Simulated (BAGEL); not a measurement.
# CH4FO2Si (SMILES CO[Si](O)F) at UHF/3-21G (density fitting with qzvpp-jkfit)

Aim: the vertical ionisation energy of CH4FO2Si at UHF/3-21G (density fitting with qzvpp-jkfit), from 2 runs. 

The results are computed with BAGEL 1.2.2.

## Step 1: Starting point

The species is CH4FO2Si (9 atoms), meant as a doublet with charge 0. As SMILES, `CO[Si](O)F`. The shape is that of a PBE0-D4/def2-TZVP optimisation. This is one conformer, not always the lowest.

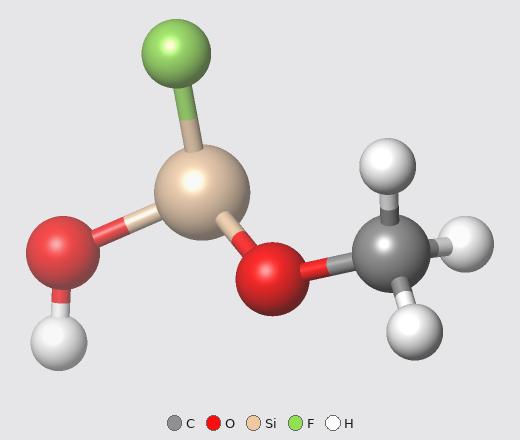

Viewed from a chosen angle; carbon grey, oxygen red, silicon light orange, fluorine green, hydrogen white.

## Step 2: The energy at UHF/3-21G (density fitting with qzvpp-jkfit)

File hf.json:

```json
{ "bagel" : [

{
  "title" : "molecule",
  "basis" : "3-21g",
  "df_basis" : "qzvpp-jkfit",
  "angstrom" : true,
  "geometry" : [
    { "atom" : "C", "xyz" : [      -1.470900,      -0.166400,       0.285600 ] },
    { "atom" : "O", "xyz" : [      -0.176400,      -0.422300,      -0.222400 ] },
    { "atom" : "Si", "xyz" : [       1.195900,       0.328500,       0.241800 ] },
    { "atom" : "O", "xyz" : [       2.418000,      -0.205200,      -0.698200 ] },
    { "atom" : "F", "xyz" : [       1.096200,       1.897800,      -0.031000 ] },
    { "atom" : "H", "xyz" : [      -2.157500,      -0.876500,      -0.176200 ] },
    { "atom" : "H", "xyz" : [      -1.508700,      -0.297900,       1.371300 ] },
    { "atom" : "H", "xyz" : [      -1.794400,       0.848900,       0.039900 ] },
    { "atom" : "H", "xyz" : [       2.486300,      -1.153200,      -0.827900 ] }
  ]
},

{ "title" : "uhf", "nopen" : 1 },

{ "title" : "print", "file" : "orbitals.molden", "orbitals" : true }

]}
```

The run is started by

```
$ BAGEL_NUM_THREADS=1 BAGEL hf.json > hf.out
```

Log:

```text
* using 1 threads per process

  ===============================================================
  ===============================================================

  *** Geometry ***

  { "atom" : "C", "xyz" : [     -2.779598,     -0.314450,      0.539706 ] },
  { "atom" : "O", "xyz" : [     -0.333348,     -0.798031,     -0.420275 ] },
  { "atom" : "Si", "xyz" : [      2.259923,      0.620775,      0.456936 ] },
  { "atom" : "O", "xyz" : [      4.569358,     -0.387772,     -1.319407 ] },
  { "atom" : "F", "xyz" : [      2.071518,      3.586322,     -0.058582 ] },
  { "atom" : "H", "xyz" : [     -4.077084,     -1.656345,     -0.332970 ] },
  { "atom" : "H", "xyz" : [     -2.851030,     -0.562949,      2.591381 ] },
  { "atom" : "H", "xyz" : [     -3.390925,      1.604189,      0.075400 ] },
  { "atom" : "H", "xyz" : [      4.698426,     -2.179232,     -1.564504 ] },

  Number of auxiliary basis functions:      506

  Since a DF basis is specified, we compute 2- and 3-index integrals:
    o Being stored without compression. Storage requirement is 0.013 GB

  Number of basis functions:       57
  Number of electrons      :       49

    * METHOD: MOLECULE                             0.21

  *** Open-shell HF ***

  === Nuclear Repulsion ===
   246.9269011390

      * DIIS with orbital gradients will be used.

  === UHF iteration (3-21g) ===
      0       -575.05218187          0.05700022           0.10
      1       -575.21371815          0.03216853           0.10
      2       -575.25456797          0.01827832           0.10
      3       -575.27232227          0.00082896           0.10
      4       -575.27258674          0.00038419           0.10
      5       -575.27261956          0.00010546           0.09
      6       -575.27262910          0.00003753           0.09
      7       -575.27263027          0.00001670           0.10
      8       -575.27263063          0.00000677           0.10
      9       -575.27263071          0.00000267           0.10
     10       -575.27263071          0.00000097           0.10
     11       -575.27263072          0.00000036           0.09
     12       -575.27263072          0.00000019           0.10
     13       -575.27263072          0.00000007           0.10
     14       -575.27263072          0.00000004           0.10
     15       -575.27263072          0.00000002           0.11
     16       -575.27263072          0.00000001           0.10
    * SCF iteration converged.

    * S^2 (UHF) is 0.7540

    * Permanent dipole moment:
           (    0.665345,     0.978107,    -0.852975) a.u.

    * METHOD: UHF                                  1.83

    * METHOD: PRINT                                0.01

  ===============================================================
```

It took 2.2 s on 1 thread of Arm Neoverse V1, shared host; peak memory 0.093 GiB.

## Step 3: The singlet cation at the same level

File job.json:

```json
{ "bagel": [

{
  "title": "molecule",
  "basis": "3-21g",
  "df_basis": "qzvpp-jkfit",
  "angstrom": "true",
  "geometry": [
    { "atom": "C", "xyz": [   -1.470900,   -0.166400,    0.285600 ] },
    { "atom": "O", "xyz": [   -0.176400,   -0.422300,   -0.222400 ] },
    { "atom": "Si", "xyz": [    1.195900,    0.328500,    0.241800 ] },
    { "atom": "O", "xyz": [    2.418000,   -0.205200,   -0.698200 ] },
    { "atom": "F", "xyz": [    1.096200,    1.897800,   -0.031000 ] },
    { "atom": "H", "xyz": [   -2.157500,   -0.876500,   -0.176200 ] },
    { "atom": "H", "xyz": [   -1.508700,   -0.297900,    1.371300 ] },
    { "atom": "H", "xyz": [   -1.794400,    0.848900,    0.039900 ] },
    { "atom": "H", "xyz": [    2.486300,   -1.153200,   -0.827900 ] }
  ]
},
{ "title": "hf", "charge": 1 },
{ "title": "print", "file": "orbitals.molden", "orbitals": "true" }

]}
```

The run is started by

```
$ BAGEL_NUM_THREADS=1 BAGEL job.json > job.out
```

Log:

```text
* using 1 threads per process

  ===============================================================
  ===============================================================

  *** Geometry ***

  { "atom" : "C", "xyz" : [     -2.779598,     -0.314450,      0.539706 ] },
  { "atom" : "O", "xyz" : [     -0.333348,     -0.798031,     -0.420275 ] },
  { "atom" : "Si", "xyz" : [      2.259923,      0.620775,      0.456936 ] },
  { "atom" : "O", "xyz" : [      4.569358,     -0.387772,     -1.319407 ] },
  { "atom" : "F", "xyz" : [      2.071518,      3.586322,     -0.058582 ] },
  { "atom" : "H", "xyz" : [     -4.077084,     -1.656345,     -0.332970 ] },
  { "atom" : "H", "xyz" : [     -2.851030,     -0.562949,      2.591381 ] },
  { "atom" : "H", "xyz" : [     -3.390925,      1.604189,      0.075400 ] },
  { "atom" : "H", "xyz" : [      4.698426,     -2.179232,     -1.564504 ] },

  Number of auxiliary basis functions:      506

  Since a DF basis is specified, we compute 2- and 3-index integrals:
    o Being stored without compression. Storage requirement is 0.013 GB

  Number of basis functions:       57
  Number of electrons      :       49

    * METHOD: MOLECULE                             0.22

  *** RHF ***

  === Nuclear Repulsion ===
   246.9269011390

      * DIIS with orbital gradients will be used.

  === RHF iteration (3-21g) ===
      0       -574.73006634          0.02795035           0.06
      1       -574.88737748          0.01824895           0.05
      2       -574.95739478          0.00142914           0.05
      3       -574.95848823          0.00050982           0.05
      4       -574.95859100          0.00020257           0.05
      5       -574.95862599          0.00006557           0.05
      6       -574.95863147          0.00002515           0.06
      7       -574.95863237          0.00001417           0.06
      8       -574.95863258          0.00000466           0.05
      9       -574.95863260          0.00000197           0.04
     10       -574.95863260          0.00000088           0.05
     11       -574.95863261          0.00000041           0.05
     12       -574.95863261          0.00000022           0.05
     13       -574.95863261          0.00000008           0.05
     14       -574.95863261          0.00000004           0.05
     15       -574.95863261          0.00000002           0.05
     16       -574.95863261          0.00000001           0.05
    * SCF iteration converged.

    * Permanent dipole moment:
           (    0.117460,     1.246539,    -1.747195) a.u.

    * METHOD: HF                                   1.00

    * METHOD: PRINT                                0.01

  ===============================================================
```

It took 1.4 s on 1 thread of Arm Neoverse V1, shared host; peak memory 0.092 GiB.

## Step 4: Summary of results

Level: UHF/3-21G (density fitting with qzvpp-jkfit).

```
                                          quantity          value
                    doublet CH4FO2Si: total energy  -575.27263 Eh
                   doublet CH4FO2Si: dipole moment         3.71 D
                            doublet CH4FO2Si: ⟨S²⟩          0.754
                      singlet cation: total energy  -574.95863 Eh
                       singlet cation: HOMO energy      -18.73 eV
                       singlet cation: LUMO energy       -7.69 eV
                     singlet cation: HOMO–LUMO gap       11.04 eV
vertical ionisation energy (to the singlet cation)       8.544 eV
```

What this shows: Removing an electron at fixed nuclei costs 8.54 eV (824 kJ/mol). Only the singlet of the ionised species was computed; a triplet could lie lower.
